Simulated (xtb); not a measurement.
## Molecular dynamics of C4H11Ge (part 1 of 2)

The run: molecular dynamics of C4H11Ge, multiplicity 2, SMILES CC[C](C)[GeH3]. Method and program: GFN2-xTB (xtb 6.7.1).

The geometry was optimised with GFN2-xTB.

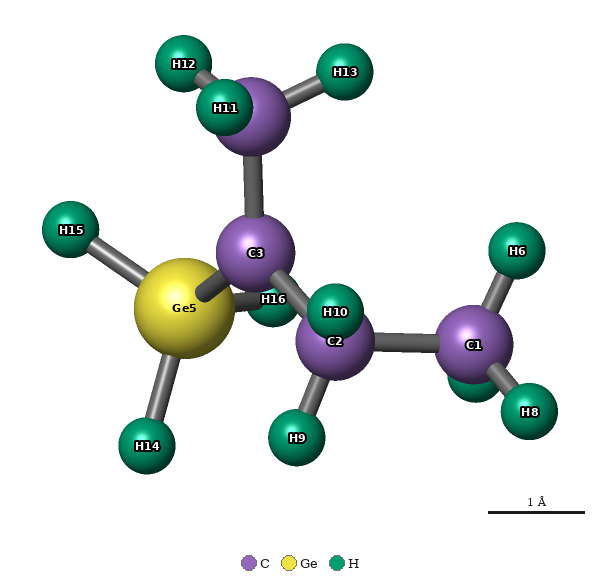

The input geometry (ball-and-stick view, seen at a tilt; atoms are numbered from 1 in the order of the input). Sticks mark near contacts. Bond lengths as drawn: C–C 1.48 to 1.54 Å, C–Ge 1.92 Å, C–H 1.09 to 1.10 Å and Ge–H 1.50 to 1.51 Å.

**Input (struc.tmol)**
```
$coord
     -1.196102150582     -3.282832223700     -1.224958268505  c
      1.236088755379     -1.757501987686     -0.786371732241  c
      0.678298295173      0.868196873437      0.047469920251  c
      0.292321734218      2.814047863964     -1.937290531183  c
     -0.058146872855      1.560101196707      3.535413017517  ge
     -2.327670154008     -2.418565980602     -2.706503550212  h
     -2.310341365445     -3.336670520990      0.503498628645  h
     -0.741207277862     -5.208482041955     -1.780877899847  h
      2.338309312089     -2.728877907527      0.669870116657  h
      2.332640133716     -1.743310144490     -2.538884842957  h
      1.881373535155      2.853202989266     -3.256319366171  h
      0.067179763730      4.683648405362     -1.107322817247  h
     -1.395770612910      2.407473288251     -3.063246048018  h
      1.500140186773     -0.098549217399      5.214340192941  h
      0.468047366547      4.273634528102      4.127124061660  h
     -2.765160649120      1.114484879259      4.304021324186  h
$end
```

**File xtb.inp**
```
$md
   temp=200
   time=0.2
   step=0.1
   dump=20
   hmass=1
   shake=0
   nvt=false
$end
```

Machine: 1 thread of AMD EPYC (Zen 5), 64 GiB of memory available, shared host.

Run as:
```bash
xtb --md -c 0 -u 1 --gfn 2 --input xtb.inp -P 1 -- struc.tmol > run.log 2> xtb.err
```

**Output**
```
* xtb version 6.7.1
   ID    Z sym.   atoms
    1    6 c      1-4
    2   32 ge     5
    3    1 h      6-16

           -------------------------------------------------
          |                Calculation Setup                |
           -------------------------------------------------

          program call               : xtb --md -c 0 -u 1 --gfn 2 --input xtb.inp -P 1 -- struc.tmol
          coordinate file            : struc.tmol
          omp threads                :                     1

           -------------------------------------------------
          |                 G F N 2 - x T B                 |
           -------------------------------------------------

      * Hamiltonian:
        H0-scaling (s, p, d)           1.850000    2.230000    2.230000
        zeta-weighting                 0.500000
      * Dispersion:
        s8                             2.700000
        a1                             0.520000
        a2                             5.000000
        s9                             5.000000
      * Repulsion:
        kExp                           1.500000    1.000000
        rExp                           1.000000
      * Coulomb:
        alpha                          2.000000
        third order                    shell-resolved
        anisotropic                    true
        a3                             3.000000
        a5                             4.000000
        cn-shift                       1.200000
        cn-exp                         4.000000
        max-rad                        5.000000

          ...................................................
          :                      SETUP                      :
          :.................................................:
          :  # basis functions                  37          :
          :  # atomic orbitals                  36          :
          :  # shells                           22          :
          :  # electrons                        31          :
          :  max. iterations                   250          :
          :  Hamiltonian                  GFN2-xTB          :
          :  restarted?                      false          :
          :  GBSA solvation                  false          :
          :  PC potential                    false          :
          :  electronic temp.          300.0000000     K    :
          :  accuracy                    1.0000000          :
          :  -> integral cutoff          0.2500000E+02      :
          :  -> integral neglect         0.1000000E-07      :
          :  -> SCF convergence          0.1000000E-05 Eh   :
          :  -> wf. convergence          0.1000000E-03 e    :
          :  Broyden damping             0.4000000          :
          :  net charge                          0          :
          :  unpaired electrons                  1          :
          ...................................................

 iter      E             dE          RMSdq      gap      omega  full diag
   1    -16.1244719 -0.161245E+02  0.328E+00    4.06       0.0  T
   2    -16.1671113 -0.426394E-01  0.490E+00    6.51       1.0  T
   3    -16.2199308 -0.528195E-01  0.284E+00    5.74       1.0  T
   4    -16.2169158  0.301498E-02  0.176E+00    5.84       1.0  T
   5    -16.2270503 -0.101344E-01  0.110E-01    5.41       1.0  T
   6    -16.2270537 -0.341033E-05  0.571E-02    5.40       1.0  T
   7    -16.2270644 -0.107506E-04  0.929E-03    5.40       2.7  T
   8    -16.2270646 -0.107384E-06  0.467E-03    5.40       5.4  T
   9    -16.2270646 -0.470473E-07  0.118E-03    5.39      21.2  T
  10    -16.2270646 -0.216926E-08  0.434E-04    5.39      57.6  T
  11    -16.2270646 -0.247105E-09  0.500E-05    5.39     500.1  T

   *** convergence criteria satisfied after 11 iterations ***

         #    Occupation            Energy/Eh            Energy/eV
      -------------------------------------------------------------
         1        2.0000           -0.6250378             -17.0081
       ...           ...                  ...                  ...
        10        2.0000           -0.4650105             -12.6536
        11        2.0000           -0.4525512             -12.3145
        12        2.0000           -0.4325196             -11.7695
        13        2.0000           -0.4272876             -11.6271
        14        2.0000           -0.4267865             -11.6135
        15        2.0000           -0.4046766             -11.0118
        16        1.0000           -0.3073250              -8.3627 (HOMO)
        17                         -0.1090814              -2.9683 (LUMO)
        18                         -0.0957768              -2.6062
        19                         -0.0804441              -2.1890
        20                          0.0245098               0.6669
        21                          0.0483563               1.3158
       ...                                ...                  ...
        36                          1.1809372              32.1349
      -------------------------------------------------------------
                  HL-Gap            0.1982436 Eh            5.3945 eV
             Fermi-level           -0.2821020 Eh           -7.6764 eV

 SCC (total)                   0 d,  0 h,  0 min,  0.004 sec
 SCC setup                      ...        0 min,  0.000 sec (  1.269%)
 Dispersion                     ...        0 min,  0.000 sec (  1.083%)
 classical contributions        ...        0 min,  0.000 sec (  0.358%)
 integral evaluation            ...        0 min,  0.001 sec ( 13.951%)
 iterations                     ...        0 min,  0.002 sec ( 50.962%)
 molecular gradient             ...        0 min,  0.001 sec ( 30.732%)
 printout                       ...        0 min,  0.000 sec (  1.477%)

         :::::::::::::::::::::::::::::::::::::::::::::::::::::
         ::                     SUMMARY                     ::
         :::::::::::::::::::::::::::::::::::::::::::::::::::::
         :: total energy             -16.015506967696 Eh    ::
         :: gradient norm              0.000101062718 Eh/a0 ::
         :: HOMO-LUMO gap              5.394482012906 eV    ::
         ::.................................................::
         :: SCC energy               -16.227030939871 Eh    ::
         :: -> isotropic ES            0.001357106476 Eh    ::
         :: -> anisotropic ES          0.004445389747 Eh    ::
         :: -> anisotropic XC          0.008868402673 Eh    ::
         :: -> dispersion             -0.009667999220 Eh    ::
         :: repulsion energy           0.211523972175 Eh    ::
         :: add. restraining           0.000000000000 Eh    ::
         :: total charge              -0.000000000000 e     ::
         :::::::::::::::::::::::::::::::::::::::::::::::::::::

           -------------------------------------------------
          |                Property Printout                |
           -------------------------------------------------

    * Orbital Energies and Occupations

         #    Occupation            Energy/Eh            Energy/eV
      -------------------------------------------------------------
         1        2.0000           -0.6250378             -17.0081
       ...           ...                  ...                  ...
         4        2.0000           -0.5752847             -15.6543
         5        2.0000           -0.5336350             -14.5209
         6        2.0000           -0.5070397             -13.7973
         7        2.0000           -0.4978905             -13.5483
         8        2.0000           -0.4876992             -13.2710
         9        2.0000           -0.4734641             -12.8836
        10        2.0000           -0.4650105             -12.6536
        11        2.0000           -0.4525512             -12.3145
        12        2.0000           -0.4325196             -11.7695
        13        2.0000           -0.4272876             -11.6271
        14        2.0000           -0.4267865             -11.6135
        15        2.0000           -0.4046766             -11.0118
        16        1.0000           -0.3073250              -8.3627 (HOMO)
        17                         -0.1090814              -2.9683 (LUMO)
        18                         -0.0957768              -2.6062
        19                         -0.0804441              -2.1890
        20                          0.0245098               0.6669
        21                          0.0483563               1.3158
        22                          0.0600636               1.6344
        23                          0.1199161               3.2631
        24                          0.1323776               3.6022
        25                          0.1531245               4.1667
        26                          0.1610393               4.3821
        27                          0.2036808               5.5424
       ...                                ...                  ...
        36                          1.1809372              32.1349
      -------------------------------------------------------------
                  HL-Gap            0.1982436 Eh            5.3945 eV
             Fermi-level           -0.2821020 Eh           -7.6764 eV

     #   Z          covCN         q      C6AA      α(0)
     1   6 c        3.752    -0.095    22.379     6.746
     2   6 c        3.814    -0.050    21.463     6.594
     3   6 c        2.853    -0.059    29.465     8.897
     4   6 c        3.763    -0.096    22.379     6.743
     5  32 ge       3.730     0.086   170.086    23.413
     6   1 h        0.925     0.035     2.523     2.484
     7   1 h        0.925     0.040     2.453     2.449
     8   1 h        0.925     0.037     2.492     2.468
     9   1 h        0.924     0.037     2.486     2.466
    10   1 h        0.924     0.032     2.561     2.503
    11   1 h        0.924     0.043     2.404     2.425
    12   1 h        0.925     0.041     2.438     2.442
    13   1 h        0.924     0.049     2.337     2.391
    14   1 h        0.939    -0.034     3.716     3.014
    15   1 h        0.939    -0.033     3.699     3.007
    16   1 h        0.936    -0.031     3.663     2.992

 Mol. C6AA /au·bohr⁶  :       2569.597925
 Mol. C8AA /au·bohr⁸  :      85554.816630
 Mol. α(0) /au        :         81.033030

Wiberg/Mayer (AO) data.
largest (>0.10) Wiberg bond orders for each atom

 ---------------------------------------------------------------------------
     #   Z sym  total        # sym  WBO       # sym  WBO       # sym  WBO
```

Run time: the xtb run behind this (16 atoms in its input) took 6 s of wall time on one thread of AMD EPYC 9R45 (Zen 5). The machine was shared with other jobs, which can slow a run.
